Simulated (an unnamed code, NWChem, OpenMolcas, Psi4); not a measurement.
# Errors in the atomisation enthalpy at 298 K

8 molecules with halogens; the atomisation enthalpy at 298 K in kJ/mol, computed less measured. Shapes, held fixed at every level: PBE0-D4/def2-TZVP. Flexible molecules stand in one conformer, not always the lowest. Thermal terms are harmonic and unscaled (PBE0-D4/def2-TZVP); the spin-orbit lowering of the free atoms is taken from their spectra. Programs: unnamed code, NWChem 7.3.0, OpenMolcas 26.06, Psi4 1.11. A level may come from different programs for different species; with the same settings they agree closely. Measured values: Active Thermochemical Tables, NIST-JANAF tables.

Levels: A = PBE/def2-SVPD; B = PBE-D4/def2-TZVPP; C = MP2/def2-TZVPP; D = CCSD(T)/def2-SVPD.

| molecule | from tabulated heats | A | B | C | D |
| --- | --- | --- | --- | --- | --- |
| AlClF2 (SMILES [F][Al]([F])[Cl]) | 1609 | -29 | -1 | +50 | -91 |
| B(OH)F2 (difluorohydroxyborane) | 2280 | +71 | +66 | +59 | -94 |
| CH2BrCl (bromochloromethane) | 1431 | +37 | +46 | -6 | -90 |
| CHBrClF (bromochlorofluoromethane) | 1479 | +75 | +80 | +16 | -99 |
| CHCl2F (dichlorofluoromethane) | 1541 | +74 | +83 | +15 | -103 |
| CHF3 (trifluoromethane) | 1869 | +101 | +88 | +37 | -81 |
| C2HF3 (trifluoroethylene) | 2378 | +179 | +155 | +43 | -99 |
| C2H4F2 (1,2-difluoroethane) | 2915 | +105 | +80 | -13 | -110 |

Task: Which level does best on this set, which worst, and which err to one side?

Result: 
```
            level                   kind  mean error  mean absolute error  worst case
    PBE/def2-SVPD                    GGA       +76.6                 83.9       C2HF3
PBE-D4/def2-TZVPP                    GGA       +74.6                 74.9       C2HF3
   MP2/def2-TZVPP    perturbation theory       +25.1                 29.9     B(OH)F2
CCSD(T)/def2-SVPD  coupled cluster or CI       -95.9                 95.9      C2H4F2
```

On this set MP2/def2-TZVPP has the smallest mean absolute error and CCSD(T)/def2-SVPD the largest. PBE/def2-SVPD is too high in 7 of 8; PBE-D4/def2-TZVPP is too high in 7 of 8; MP2/def2-TZVPP is too high in 6 of 8; CCSD(T)/def2-SVPD is too low in 8 of 8. The heats of AlClF2 come from older tables and can be uncertain by 10 kJ/mol or more. Heats of the atoms come from ATcT where it has them, that of boron, 570 kJ/mol, from recent work. The levels differ in basis as well as in method. The tabulated values of B(OH)F2, C2HF3 are in doubt (older tables, estimates, or at odds with other calculations) and kept here. Over the 6 molecules whose values aren't doubted the mean absolute errors are A 70.2; B 63.0; C 22.8; D 95.7. Correlated wave functions converge slowly with the basis. Relativity is left out for Br. Outer-core shells of Br are correlated, in sets that cover them unevenly. The set is small.

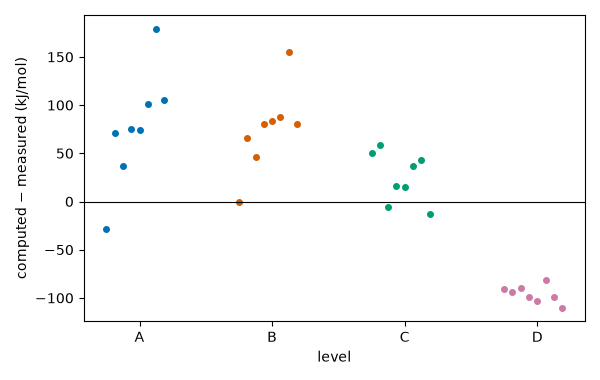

Errors of each level, one point a molecule.

Run times, for example: PBE-D4/def2-TZVPP single point in the unnamed code (8 runs, 4 to 8 atoms), 0.65 to 1.8 s each on 2 to 4 threads; CCSD(T)/def2-TZVPP single point in the unnamed code (8 runs, 4 to 8 atoms), 4.3 to 49 s each on 2 to 4 threads; PBE0-D4/def2-TZVP vibrational analysis in the unnamed code (8 runs, 4 to 8 atoms), 11 to 66 s each on 2 to 4 threads. Some hosts were shared with other jobs. The unnamed code was a development build.
